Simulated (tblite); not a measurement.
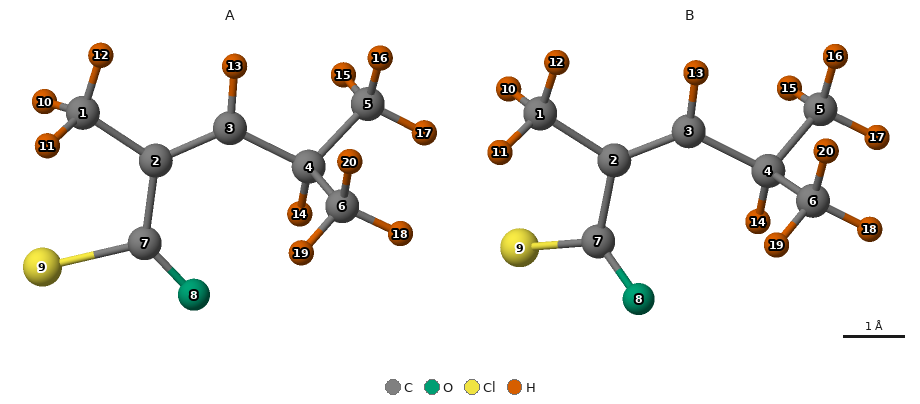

Two geometries of C$_{7}$H$_{11}$ClO, drawn at one scale. One is the start of a relaxation, the other its converged end. A ball-and-stick model, seen face on.

All numbers below come from GFN2-xTB geometry optimisation, gas phase (tblite 0.8.0). 

Question: Which of the two is the end point?

Answer: Structure A is the relaxed one. The energy falls by 24.9 kJ/mol in 125 geometry steps. The atom that moves furthest after the best rigid fit is Cl9 (1.02 Å). By element the largest moves are Cl 1.02 Å, O 0.46 Å, H 0.39 Å, C 0.21 Å. Among the contacts that change: C2–C7 1.502 → 1.459 Å, C3–C4 1.526 → 1.492 Å, C7–O8 1.222 → 1.191 Å, C7–Cl9 1.758 → 1.784 Å. Bond angles that change, for instance: C2–C7–O8 118.8° → 128.9°, O8–C7–Cl9 124.0° → 117.7°, C2–C7–Cl9 117.2° → 113.4°. Groups turn about C2–C7 by about 30°.

Timing: the GFN2-xTB geometry optimisation behind this (20 atoms in its input) took 1.1 s of wall time on one thread of Intel Xeon Platinum 8488C, with a peak memory of 0.18 GiB. The host was shared, so the time is rough.
